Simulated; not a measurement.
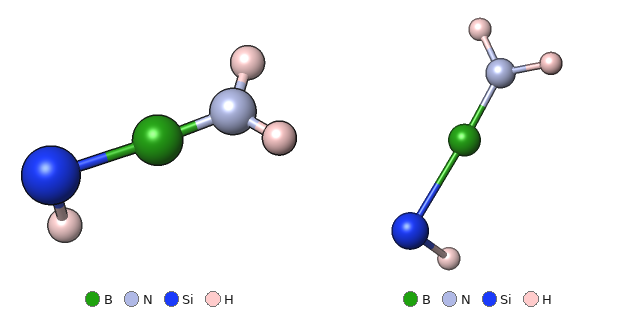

Two views of one molecule.

Charge 0, doublet. Computed geometry: PBE0-D4/def2-TZVP optimisation. No frequency run is at hand to confirm it as a minimum.

### What is the molecular formula?

BH3NSi, 6 atoms: 1 boron, 3 hydrogen, 1 nitrogen and 1 silicon.

### Count the bonded pairs by element.

2 N–H, 1 B–N, 1 Si–H, 1 B–Si. Sticks follow a distance rule.

The PBE0-D4/def2-TZVP run behind this (6 atoms in its input) needed 27 s on 2 threads of Arm Neoverse V1. The host was shared with other jobs. The program was a development build.
